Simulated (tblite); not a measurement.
```xyz
7
charge 0, multiplicity 2
Cl   -1.2434    1.6737   -0.1531
C    -0.5377    0.0070   -0.2433
Cl   -1.6431   -1.0772    0.7008
C     0.7925   -0.0131    0.3161
Br    2.2353   -0.5490   -0.6952
H    -0.5889   -0.3095   -1.2853
H     0.9886    0.2731    1.3328
```

What structure does this define?

The molecule is C2H2BrCl2. As SMILES it reads `ClC(Cl)[CH]Br`. It has no ring. Among its groups: C–Cl bond, C–Br bond. This geometry has Cs symmetry. It is an open-shell species. Coordination: 1 C tetrahedral; 1 C trigonal planar.

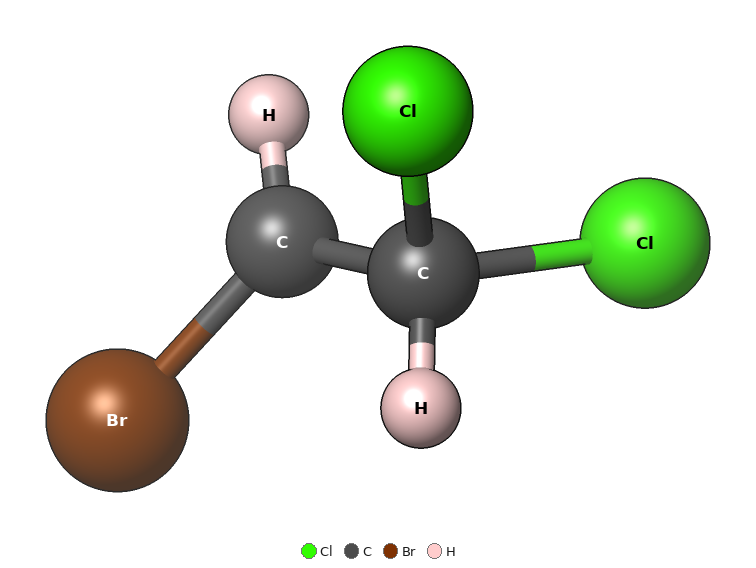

The picture comes from a calculation with tblite.

Timing: the GFN2-xTB harmonic vibrations run behind this (7 atoms in its input) needed 0.15 s of wall time on one thread of Arm Neoverse V2, with a peak memory of 0.18 GiB. The host was shared, so the time is rough.
